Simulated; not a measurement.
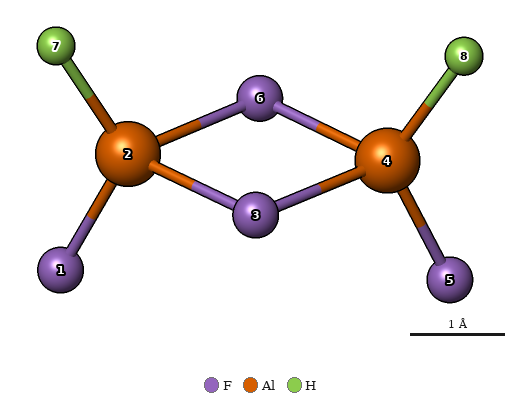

Fig. 1: The input geometry (ball-and-stick view, seen at a tilt; atoms are numbered from 1 in the order of the input). Sticks mark near contacts. Bond lengths as drawn: Al–F 1.64 to 1.81 Å and Al–H 1.56 Å.

Run report: Al₂H₂F₄ (charge +1), single-point calculation

Al₂H₂F₄, charge +1, multiplicity 3, set up with UKS CAM-B3LYP-d3bj/def2-mTZVPP.

The geometry comes from this level: PBE0-D4/def2-TZVP.

**The input**
```yaml
crystal:
  periodic: [false, false, false]
  atoms:
    - {symbol: F, position_ang: [2.036141, -1.415504, 0.527350]}
    - {symbol: Al, position_ang: [1.268076, 0.031539, 0.559959]}
    - {symbol: F, position_ang: [0.451620, 0.305375, -1.037440]}
    - {symbol: Al, position_ang: [-1.274195, 0.035529, -0.545625]}
    - {symbol: F, position_ang: [-1.777852, -1.409585, -1.131190]}
    - {symbol: F, position_ang: [-0.458976, -0.225101, 1.054585]}
    - {symbol: H, position_ang: [1.875760, 1.335757, 1.155183]}
    - {symbol: H, position_ang: [-2.120584, 1.341980, -0.582813]}
basis:
  gaussian: {orbitals: def2-mTZVPP, point_charges: [{charge: 2.00, position_ang: [5.535, -0.704, -0.423]}]}
total_charge: 1
magnetization: {spin_polarized: true, initial_magnetization: 2}
hamiltonian: {xc: {name: CAM-B3LYP}, dispersion: d3bj}
```

Launch command:
```bash
dft run in.yaml --threads 4 --pin off --events-out ev --progress --plain --max-ram 10444MiB
```

**Log**
```
Error: a molecule whose nuclei and cores have a total charge of 64 cannot have a net charge of 1 together with 2 unpaired electrons
```

**What the run reported**

- outcome: refused by the program
- hardware: 4 threads of Arm Neoverse V1, 23 GiB of memory available, shared host

This input holds a deliberate fault: the charge and multiplicity don't fit the number of electrons. The program refused the input: “a molecule whose nuclei and cores have a total charge of 64 cannot have a net charge of 1 together with 2 unpaired electrons”

Cost: the run behind this (8 atoms in its input) lasted 0.05 s of wall time on 4 threads of Arm Neoverse V1. The machine was shared, so the time is rough. The program was a development build.
